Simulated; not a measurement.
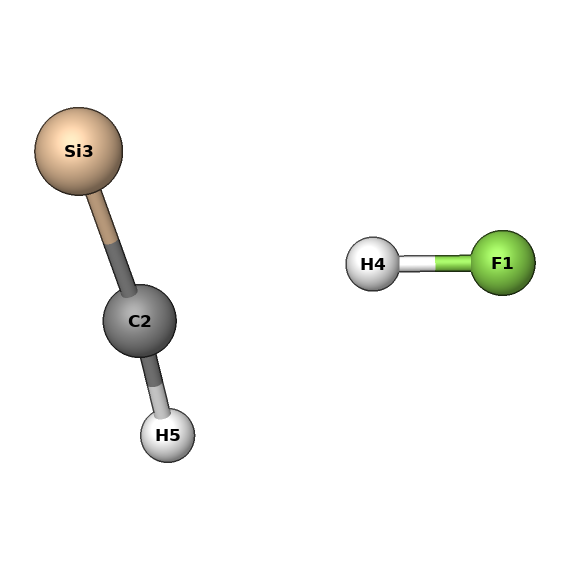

The species has charge −1 and is a spin singlet. The geometry was computed by an optimisation with PBE0-D4/def2-TZVPD. No frequency run is at hand to confirm it as a minimum.

Give the bond lengths.

| bond | length (Å) |
| --- | --- |
| F1–H4 | 0.984 |
| C2–Si3 | 1.639 |
| C2–H5 | 1.081 |

Cost: the PBE0-D4/def2-TZVPD run behind this (5 atoms in its input) took 16 s of wall time on 2 threads of Arm Neoverse V1. The host was shared with other jobs. The program was a development build.
